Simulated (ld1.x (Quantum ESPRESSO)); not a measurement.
# Zinc: generating and testing a TM potential

Aim: build the potential from the settings below, then test how well it stands in for the atom: other configurations, scattering, ghost states and the plane-wave cutoff that it needs.

Program: ld1.x (Quantum ESPRESSO) 7.5. Reference atom: LDA (PW92), scalar-relativistic, spherical and spin-unpolarised. All values are calculated.

**1. Starting point**

The settings as typed:

* element: zinc (Zn, Z = 30)
* type: norm-conserving Troullier–Martins (Kleinman–Bylander form)
* frozen core: [Ar]
* valence charge: 12
* reference configuration: 3d10 4s2 4p0
* partial waves: 4s (bound): rc 2.05 bohr; 4p (bound, empty): rc 2.40 bohr; 3d (bound): rc 1.40 bohr
* local potential: all-electron potential smoothed inside 1.35 bohr (lloc = -2)
* core correction: not asked for

**2. Generation**

The input, Zn.in:

```
 &input
   title='Zn', zed=30., rel=1, dft='PW', iswitch=3,
   config='[Ar] 3d10 4s2 4p0',
   nld=3, rlderiv=2.60, eminld=-3.0, emaxld=5.0, deld=0.02
 /
 &inputp
   pseudotype=2, tm=.true., lloc=-2, rcloc=1.35,
   nlcc=.false.,
   file_pseudopw='Zn.UPF', file_wfcaegen='ae.wfc', file_wfcncgen='nc.wfc', file_beta='beta', file_chi='chi'
 /
3
4S  1  0   2.00   0.00  2.05  2.05  0.0
4P  2  1   0.00   0.00  2.40  2.40  0.0
3D  3  2  10.00   0.00  1.40  1.40  0.0
 &test
   configts(1)='3d10 4s2 4p0'
 /
```

The run is started by

```
$ ld1.x < Zn.in > Zn.out
```

What the program wrote to Zn.out (without the banner and most projector matrices):

```text
     Program LD1 v.7.5
     --------------------------- All-electron run ----------------------------

     Zn
     scalar relativistic calculation

     atomic number is 30.00
     dft =PW   lsd =0 sic =0 latt =0  beta=0.20 tr2=1.0E-14
     Exchange-correlation= PW
                           (   1   4   0   0   0   0   0)
     mesh =1201 r(mesh) =  99.36527 a.u. xmin = -7.00 dx = 0.01250
     1 Ry =  13.60569312 eV, c = 137.03599908

     n l     nl                  e(Ry)          e(Ha)          e(eV)
     1 0     1S 1( 2.00)      -698.7668      -349.3834     -9507.2061
     2 0     2S 1( 2.00)       -84.9771       -42.4885     -1156.1722
     2 1     2P 1( 6.00)       -73.7524       -36.8762     -1003.4524
     3 0     3S 1( 2.00)        -9.4539        -4.7270      -128.6270
     3 1     3P 1( 6.00)        -6.1197        -3.0599       -83.2634
     3 2     3D 1(10.00)        -0.7662        -0.3831       -10.4246
     4 0     4S 1( 2.00)        -0.4571        -0.2286        -6.2195
     4 1     4P 1( 0.00)        -0.0904        -0.0452        -1.2296

     final scf error:  5.8E-15 reached in  34 iterations

     Etot =   -3586.640087 Ry,   -1793.320044 Ha,  -48798.724372 eV

     Ekin =    3642.273398 Ry,    1821.136699 Ha,   49555.654122 eV
     Encl =   -8648.411760 Ry,   -4324.205880 Ha, -117667.636403 eV
     Eh   =    1557.030336 Ry,     778.515168 Ha,   21184.476938 eV
     Exc  =    -137.532062 Ry,     -68.766031 Ha,   -1871.219029 eV

     normalization and overlap integrals

     s(1S/1S) =  1.000000  <r> =   0.0504  <r2> =    0.0034  r(max) =   0.0329
     s(2S/2S) =  1.000000  <r> =   0.2266  <r2> =    0.0606  r(max) =   0.1894
     s(2P/2P) =  1.000000  <r> =   0.1985  <r2> =    0.0483  r(max) =   0.1513
     s(3S/3S) =  1.000000  <r> =   0.6823  <r2> =    0.5385  r(max) =   0.5908
     s(3P/3P) =  1.000000  <r> =   0.7141  <r2> =    0.6034  r(max) =   0.5908
     s(3D/3D) =  1.000000  <r> =   0.9119  <r2> =    1.1331  r(max) =   0.5620
     s(4S/4S) =  1.000000  <r> =   2.6304  <r2> =    8.1232  r(max) =   2.0882
     s(4P/4P) =  1.000000  <r> =   4.1512  <r2> =   21.1518  r(max) =   3.0383

     ------------------------ End of All-electron run ------------------------

     --------------------- Generating NC pseudopotential ---------------------

      Generating local potential from pseudized AE potential:
      Matching radius rcloc =   1.3500
      Enforcing V''(0)=0 (lloc=-2)

      Local pseudo, rcloc= 1.348 Estimated cut-off energy=    17.60 Ry

      Wfc   4S  rcut= 2.062  Using Troullier-Martins method

      Wfc   4P  rcut= 2.396  Using Troullier-Martins method

      Wfc   3D  rcut= 1.417  Using Troullier-Martins method

     ------------------- End of pseudopotential generation -------------------

     [... the all-electron block is printed once more ...]


     Computing logarithmic derivative in   2.59886
     Computing logarithmic derivative in   2.59886
     Computing the partial wave expansion
     R is outside the sphere for l=    0 j= 0.00
     R is outside the sphere for l=    1 j= 0.00
     R is outside the sphere for l=    2 j= 0.00

     ---------------------- Testing the pseudopotential ----------------------

     Zn
     scalar relativistic calculation

     atomic number is 30.00   valence charge is 12.00
     dft =PW   lsd =0 sic =0 latt =0  beta=0.20 tr2=1.0E-14
     mesh =1201 r(mesh) =  99.36527 xmin = -7.00 dx = 0.01250

     n l     nl             e AE (Ry)        e PS (Ry)    De AE-PS (Ry)
     3 2     3D   1(10.00)       -0.76619       -0.76620        0.00000
     1 0     4S   1( 2.00)       -0.45713       -0.45713        0.00000
     2 1     4P   1( 0.00)       -0.09037       -0.09037       -0.00000

     eps = 6.7E-15  iter =  6

     Etot =   -3586.640087 Ry,   -1793.320044 Ha,  -48798.724372 eV
     Etotps =  -119.762544 Ry,     -59.881272 Ha,   -1629.452426 eV

     Ekin =     158.289861 Ry,      79.144931 Ha,    2153.643278 eV
     Encl =    -272.854719 Ry,    -136.427359 Ha,   -3712.377573 eV
     Ehrt =     116.597736 Ry,      58.298868 Ha,    1586.393018 eV
     Ecxc =     -17.219765 Ry,      -8.609882 Ha,    -234.286832 eV
     Epseu=    -104.575658 Ry,     -52.287829 Ha,   -1422.824317 eV

     ---------------------- End of pseudopotential test ----------------------
```

It took 1.6 s on 1 thread of Neoverse-V1, shared host. (Generation and the later configuration tests together.)

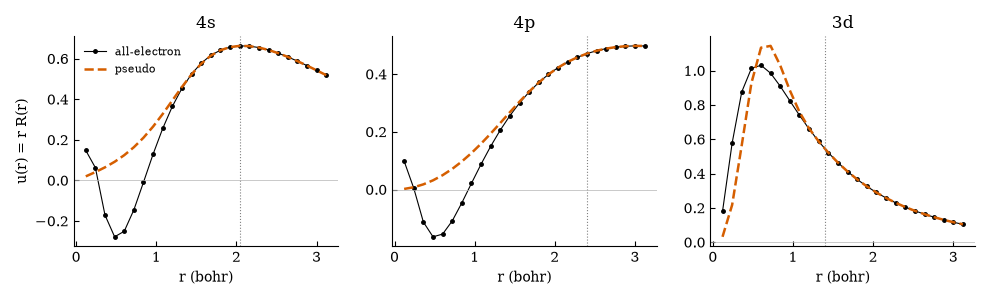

Bound waves of the atom and their pseudo partners (4s, 4p, 3d), with the matching radii dotted. The curves join 26 sampled radii, too few to resolve the innermost nodes.

**3. Transferability test**

The input, Zn.test.in:

```
 &input
   title='Zn', zed=30., rel=1, dft='PW', iswitch=2,
   config='[Ar] 3d10 4s2 4p0'
 /
 &test
   file_pseudo='Zn.UPF', nconf=10,
   configts(1)='3d10 4s2 4p0',
   configts(2)='3d10 4s1 4p0',
   configts(3)='3d10 4s0 4p0',
   configts(4)='3d9 4s0 4p0',
   configts(5)='3d10 4s1 4p1',
   configts(6)='3d8 4s0 4p0',
   configts(7)='3d9 4s2 4p1',
   configts(8)='3d10 4s1.5 4p0',
   configts(9)='3d10 4s1 4p0', lsdts(9)=1,
   configts(10)='3d9 4s0 4p0', lsdts(10)=1
 /
```

The run is started by

```
$ ld1.x < Zn.test.in > Zn.test.out
```

Zn.test.out, the pseudopotential blocks:

```text
     ---------------------- Testing the pseudopotential ----------------------

     Zn
     scalar relativistic calculation

     atomic number is 30.00   valence charge is 12.00
     dft =PW   lsd =0 sic =0 latt =0  beta=0.20 tr2=1.0E-14
     mesh =1201 r(mesh) =  99.36527 xmin = -7.00 dx = 0.01250

     n l     nl             e AE (Ry)        e PS (Ry)    De AE-PS (Ry)
     3 2     3D   1(10.00)       -0.76619       -0.76620        0.00000
     1 0     4S   1( 2.00)       -0.45713       -0.45713        0.00000
     2 1     4P   1( 0.00)       -0.09037       -0.09037       -0.00000

     eps = 4.4E-15  iter =  7

     Etot =   -3586.640087 Ry,   -1793.320044 Ha,  -48798.724372 eV
     Etotps =  -119.762545 Ry,     -59.881273 Ha,   -1629.452436 eV

     Ekin =     158.289860 Ry,      79.144930 Ha,    2153.643263 eV
     Encl =    -272.854720 Ry,    -136.427360 Ha,   -3712.377583 eV
     Ehrt =     116.597737 Ry,      58.298868 Ha,    1586.393028 eV
     Ecxc =     -17.219765 Ry,      -8.609882 Ha,    -234.286833 eV
     Epseu=    -104.575658 Ry,     -52.287829 Ha,   -1422.824311 eV

     ---------------------- End of pseudopotential test ----------------------

     ---------------------- Testing the pseudopotential ----------------------

     Zn
     [...]
     n l     nl             e AE (Ry)        e PS (Ry)    De AE-PS (Ry)
     3 2     3D   1(10.00)       -1.47890       -1.47462       -0.00428
     1 0     4S   1( 1.00)       -1.05408       -1.05391       -0.00018
     2 1     4P   1( 0.00)       -0.58749       -0.58774        0.00024

     eps = 4.3E-16  iter =  7

     Etot =   -3585.891572 Ry,   -1792.945786 Ha,  -48788.540306 eV
     Etotps =  -119.014043 Ry,     -59.507022 Ha,   -1619.268552 eV
     dEtot_ae =       0.748515 Ry
     dEtot_ps =       0.748502 Ry,   Delta E=       0.000013 Ry

     [...]
     ---------------------- End of pseudopotential test ----------------------

     ---------------------- Testing the pseudopotential ----------------------

     Zn
     [...]
     n l     nl             e AE (Ry)        e PS (Ry)    De AE-PS (Ry)
     3 2     3D   1(10.00)       -2.29510       -2.28651       -0.00859  !
     1 0     4S   1( 0.00)       -1.70795       -1.70828        0.00032
     2 1     4P   1( 0.00)       -1.15337       -1.15536        0.00199

     eps = 2.5E-16  iter =  7

     Etot =   -3584.512505 Ry,   -1792.256252 Ha,  -48769.777135 eV
     Etotps =  -117.634907 Ry,     -58.817454 Ha,   -1600.504448 eV
     dEtot_ae =       2.127583 Ry
     dEtot_ps =       2.127638 Ry,   Delta E=      -0.000055 Ry

     [...]
     ---------------------- End of pseudopotential test ----------------------

     ---------------------- Testing the pseudopotential ----------------------

     Zn
     [...]
     n l     nl             e AE (Ry)        e PS (Ry)    De AE-PS (Ry)
     3 2     3D   1( 9.00)       -3.75365       -3.76599        0.01234  !
     1 0     4S   1( 0.00)       -2.62172       -2.63038        0.00866  !
     2 1     4P   1( 0.00)       -1.95525       -1.95853        0.00328

     eps = 9.2E-15  iter =  8

     Etot =   -3581.506690 Ry,   -1790.753345 Ha,  -48728.880937 eV
     Etotps =  -114.628289 Ry,     -57.314145 Ha,   -1559.597330 eV
     dEtot_ae =       5.133398 Ry
     dEtot_ps =       5.134256 Ry,   Delta E=      -0.000858 Ry

     [...]
     ---------------------- End of pseudopotential test ----------------------

     ---------------------- Testing the pseudopotential ----------------------

     Zn
     [...]
     n l     nl             e AE (Ry)        e PS (Ry)    De AE-PS (Ry)
     3 2     3D   1(10.00)       -0.92595       -0.92453       -0.00142
     1 0     4S   1( 1.00)       -0.56160       -0.56133       -0.00027
     2 1     4P   1( 1.00)       -0.16565       -0.16559       -0.00007

     eps = 5.2E-15  iter = 12

     Etot =   -3586.259154 Ry,   -1793.129577 Ha,  -48793.541509 eV
     Etotps =  -119.381668 Ry,     -59.690834 Ha,   -1624.270339 eV
     dEtot_ae =       0.380933 Ry
     dEtot_ps =       0.380877 Ry,   Delta E=       0.000056 Ry

     [...]
     ---------------------- End of pseudopotential test ----------------------

     ---------------------- Testing the pseudopotential ----------------------

     Zn
     [...]
     n l     nl             e AE (Ry)        e PS (Ry)    De AE-PS (Ry)
     3 2     3D   1( 8.00)       -5.41533       -5.45905        0.04372  !
     1 0     4S   1( 0.00)       -3.64154       -3.73093        0.08939  !
     2 1     4P   1( 0.00)       -2.87509       -2.90297        0.02788  !

     eps = 2.2E-15  iter =  7

     Etot =   -3576.938342 Ry,   -1788.469171 Ha,  -48666.725407 eV
     Etotps =  -110.031802 Ry,     -55.015901 Ha,   -1497.058926 eV
     dEtot_ae =       9.701745 Ry
     dEtot_ps =       9.730744 Ry,   Delta E=      -0.028999 Ry

     [...]
     ---------------------- End of pseudopotential test ----------------------

     ---------------------- Testing the pseudopotential ----------------------

     Zn
     [...]
     n l     nl             e AE (Ry)        e PS (Ry)    De AE-PS (Ry)
     3 2     3D   1( 9.00)       -1.35579       -1.36754        0.01175  !
     1 0     4S   1( 2.00)       -0.65185       -0.64949       -0.00236
     2 1     4P   1( 1.00)       -0.20160       -0.19895       -0.00265

     eps = 5.9E-15  iter = 14

     Etot =   -3585.731283 Ry,   -1792.865641 Ha,  -48786.359456 eV
     Etotps =  -118.846370 Ry,     -59.423185 Ha,   -1616.987234 eV
     dEtot_ae =       0.908805 Ry
     dEtot_ps =       0.916175 Ry,   Delta E=      -0.007371 Ry

     [...]
     ---------------------- End of pseudopotential test ----------------------

     ---------------------- Testing the pseudopotential ----------------------

     Zn
     [...]
     n l     nl             e AE (Ry)        e PS (Ry)    De AE-PS (Ry)
     3 2     3D   1(10.00)       -1.10725       -1.10527       -0.00198
     1 0     4S   1( 1.50)       -0.74510       -0.74500       -0.00010
     2 1     4P   1( 0.00)       -0.32476       -0.32481        0.00005

     eps = 7.5E-15  iter =  9

     Etot =   -3586.340570 Ry,   -1793.170285 Ha,  -48794.649228 eV
     Etotps =  -119.463012 Ry,     -59.731506 Ha,   -1625.377080 eV
     dEtot_ae =       0.299518 Ry
     dEtot_ps =       0.299533 Ry,   Delta E=      -0.000016 Ry

     [...]
     ---------------------- End of pseudopotential test ----------------------

     ---------------------- Testing the pseudopotential ----------------------

     Zn
     [...]
     n l     nl             e AE (Ry)        e PS (Ry)    De AE-PS (Ry)
     3 2     3D   1( 5.00)       -1.48199       -1.47767       -0.00433
     1 0     4S   1( 1.00)       -1.08654       -1.08723        0.00069
     2 1     4P   1( 0.00)       -0.61514       -0.61592        0.00078
     3 2     3D   2( 5.00)       -1.46724       -1.46297       -0.00427
     1 0     4S   2( 0.00)       -1.00705       -1.00562       -0.00142
     2 1     4P   2( 0.00)       -0.54592       -0.54540       -0.00052

     eps = 7.6E-15  iter = 14

     Etot =   -3585.911117 Ry,   -1792.955558 Ha,  -48788.806221 eV
     Etotps =  -119.034112 Ry,     -59.517056 Ha,   -1619.541600 eV
     dEtot_ae =       0.728971 Ry
     dEtot_ps =       0.728433 Ry,   Delta E=       0.000538 Ry

     [...]
     ---------------------- End of pseudopotential test ----------------------

     ---------------------- Testing the pseudopotential ----------------------

     Zn
     [...]
     n l     nl             e AE (Ry)        e PS (Ry)    De AE-PS (Ry)
     3 2     3D   1( 5.00)       -3.79293       -3.83008        0.03715  !
     1 0     4S   1( 0.00)       -2.63273       -2.64523        0.01250  !
     2 1     4P   1( 0.00)       -1.96331       -1.96767        0.00436
     3 2     3D   2( 4.00)       -3.71063       -3.69436       -0.01627  !
     1 0     4S   2( 0.00)       -2.60970       -2.61436        0.00466
     2 1     4P   2( 0.00)       -1.94644       -1.94861        0.00217

     eps = 9.7E-15  iter = 16

     Etot =   -3581.527261 Ry,   -1790.763630 Ha,  -48729.160821 eV
     Etotps =  -114.662187 Ry,     -57.331093 Ha,   -1560.058526 eV
     dEtot_ae =       5.112827 Ry
     dEtot_ps =       5.100358 Ry,   Delta E=       0.012468 Ry

     [...]
     ---------------------- End of pseudopotential test ----------------------
```

The tests as a table, with energies relative to 3d10 4s2 4p0. Spin-polarised rows fill open shells by Hund's rule and count from the unpolarised reference.

```csv
valence configuration,charge,ΔE all-electron (eV),error AE − PS (meV)
3d10 4s1 4p0,+1,10.184,+0.2
3d10 4s0 4p0,+2,28.947,-0.7
3d9 4s0 4p0,+3,69.843,-12
3d10 4s1 4p1,0,5.183,+0.8
3d8 4s0 4p0,+4,131.999,-395
3d9 4s2 4p1,0,12.365,-100
3d10 4s1.5 4p0,+0.5,4.075,-0.2
3d10 4s1 4p0 (spin-polarised),+1,9.918,+7.3
3d9 4s0 4p0 (spin-polarised),+3,69.564,+170
```

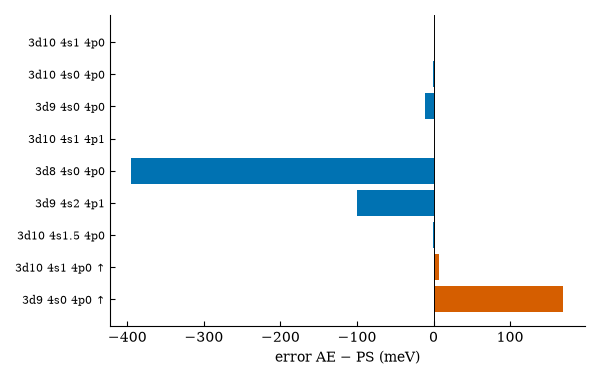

Error of the potential in each test configuration; ↑ marks spin-polarised tests.

**4. Does it scatter like the atom?**

Taken from the files of the generation run. The phase is arctan(r·u′/u) with u = r·R, unwrapped, with energies in Ry. A pole is an energy at which the radial function vanishes at the test radius. The pseudo phase is shifted by a multiple of π to meet the all-electron one at the reference energy. Levels narrower than the energy grid can be missing from the poles. The last column is the largest difference on the grid between −1 and +1 Ry.

| channel | radius (bohr) | reference (Ry) | poles AE | poles PS | window around the reference with phases within 0.05 rad (Ry) | largest difference near zero (rad) |
| --- | --- | --- | --- | --- | --- | --- |
| s | 2.60 | -0.46 | 0.92 | 0.84, 2.74 | below 1.5 | 0.015 |
| p | 2.60 | -0.09 | 1.99 | 1.84 | below 2.6 | 0.009 |
| d | 2.60 | -0.77 | -0.70, 3.93 | -0.70, 4.18 | below 1.1 | 0.020 |

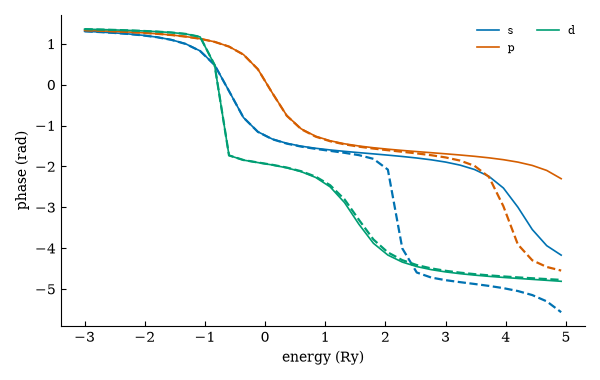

Phases by channel: all-electron solid, pseudo dashed.

**5. Plane-wave convergence, by spherical Bessel functions**

This step uses the generator's waves and projectors in a separate script. Basis: spherical Bessel functions vanishing at 20 bohr, q² up to the cutoff; potential fixed at the reference.

All-electron valence levels (Ry): 4s -0.4571, 4p -0.0904, 3d -0.7662. The lowest levels of each channel (Ry) by cutoff; the last column sums, over occupied levels, occupation times the distance from the level at 400 Ry. A positive value at high cutoff is not a bound level.

```
cutoff (Ry)     s #1     p #1     d #1    f #1  Σ f·Δε (mRy)
          8  -0.4477  -0.0894   0.0678  0.1156        8359.2
         18  -0.4552  -0.0903   0.0677  0.1156        8342.7
         35  -0.4570  -0.0904   0.0674  0.1156        8336.2
         55  -0.4571  -0.0904   0.0551  0.1156        8212.7
         80  -0.4571  -0.0904  -0.5315  0.1156        2347.2
        120  -0.4571  -0.0904  -0.7606  0.1156          56.0
        140  -0.4571  -0.0904  -0.7655  0.1156           7.1
        200  -0.4571  -0.0904  -0.7659  0.1156           3.2
        260  -0.4571  -0.0904  -0.7662  0.1156           0.4
        350  -0.4571  -0.0904  -0.7662  0.1156           0.0
        400  -0.4571  -0.0904  -0.7662  0.1156           0.0
```

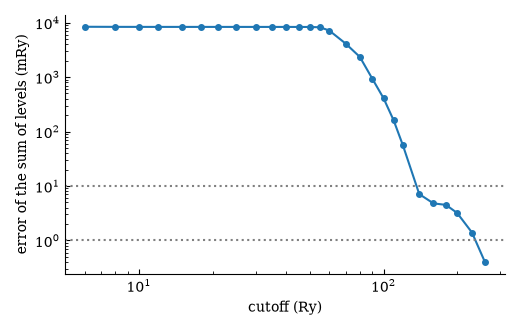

Occupation-weighted error of the valence levels against the cutoff; the dotted lines mark 10 and 1 mRy.

The sum stays within 10 mRy from 140 Ry and within 1 mRy from 260 Ry. The sum leaves out empty levels, which can need more. Ghost test: no level below the all-electron spectrum of its channel (s, p, d, f tested).

**6. Results**

```
                                                quantity                      value
               cutoffs for 10 and 1 mRy, occupied levels          140 Ry and 260 Ry
                                            bound ghosts                 none found
         largest test error (AE − PS), unpolarised tests  -395 meV, for 3d8 4s0 4p0
largest phase difference near zero energy, channels read                  0.020 rad
```

The worst unpolarised test, 3d8 4s0 4p0, is off by 395 meV on 132.0 eV; by total energies transferability rates as fair for so large an energy. That test lies far up in energy; among those under 40 eV, nearer to bonding, the largest error is 100 meV. It counts as very hard, with 140 Ry needed at the looser tolerance. The slowest occupied level is 3d: taken alone it needs 140 Ry to come within 1 mRy, against 25 Ry for 4s. The Bessel-basis test finds no level below the valence levels. Near zero energy the phases of the channels with partial waves agree within 0.020 rad.
